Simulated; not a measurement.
## How methods differ on S2 (sulfur dimer)

S2 has 2 atoms, charge 0, and is taken as a triplet. SMILES: `S=S`. The bond length is the measured one.

```xyz
2

S     0.0000    0.0000    0.0000
S     0.0000    0.0000    1.8892
```

Quantity: the energy change with the S1–S2 bond stretched from 1.889 to 2.834 Å, in eV. The values are calculated.

```
          level                   kind  program  value (eV)  CPU time (all runs)
     UHF/STO-3G           Hartree–Fock  unnamed        2.34               0.51 s
   UBLYP/STO-3G                    GGA  unnamed        3.84                4.4 s
 RPA@PBE/STO-3G                    RPA  unnamed        3.08                7.2 s
    UMP2/STO-3G    perturbation theory  unnamed        3.39               0.94 s
UCCSD(T)/STO-3G  coupled cluster or CI  unnamed        3.14                1.1 s
  UCCSDT/STO-3G  coupled cluster or CI  unnamed        3.10                1.5 s
```

The first shape isn't each level's own minimum. The values span 2.34 to 3.84 eV. Spin contamination of the reference (⟨S²⟩ at least 0.1 too high) touches UHF/STO-3G, UMP2/STO-3G, UCCSD(T)/STO-3G, UCCSDT/STO-3G. The coupled-cluster rows rest on a doubtful reference here (large T1 or Brueckner and Hartree–Fock orbitals at odds), and rows may lie in different states. All rows use very small basis sets, so none should be taken for the real molecule's value. In so small a basis fixed costs decide the times, and correlated methods can beat functionals. Times are those of the runs behind each value, whatever else they computed, on shared processors of several kinds: orders of magnitude only.

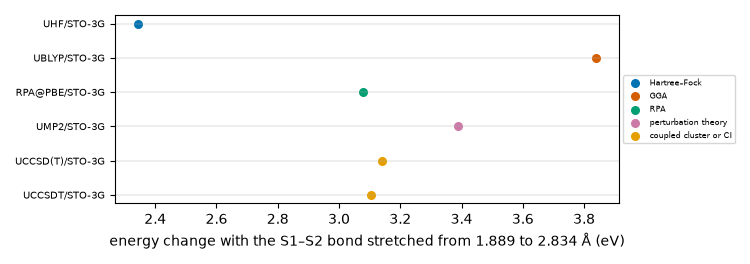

The values of the table, level by level.

Time and hardware: 12 timed runs behind this (inputs of 2 atoms) took 0.16 to 6.3 s of wall time each (median 0.88 s), on one thread of Arm Neoverse V2 or Intel Xeon Platinum 8488C (Sapphire Rapids). Launch command of the longest: `dft run input.yaml --threads 1 --pin off --max-ram 2610MiB --events-out events.jsonl --progress --plain --runs-dir runs`. The hosts were shared, so the times are rough. The program was a development build.
